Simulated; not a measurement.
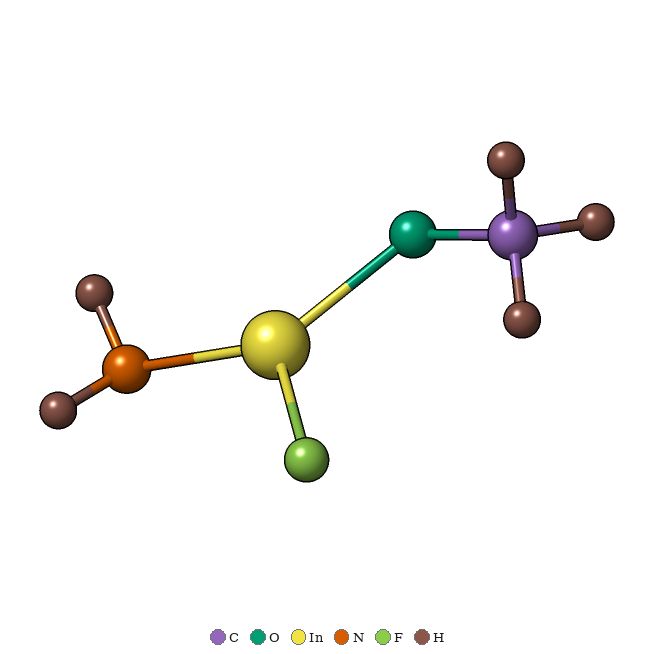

Harmonic vibrations computed with RKS PBE0-D4/def2-TZVP, core potentials on In at a stationary point of the same level.

How many imaginary frequencies does it have?

A minimum: no imaginary frequency, and the lowest mode lies at 47 cm⁻¹.

How many vibrational modes are there, and where do they lie?

24 modes: 47, 79, 81, 119, 146, 241, 248, 485, 550, 577, 643, 835, 1107, 1172, 1197, 1477, 1491, 1500, 1555, 3002, 3065, 3078, 3555, 3657 cm⁻¹.

Cost: the PBE0-D4/def2-TZVP vibrational analysis behind this took 1.7 min of wall time on one NVIDIA H100 GPU, with 2 threads of AMD EPYC 7R13. Shared host and GPU; development build.
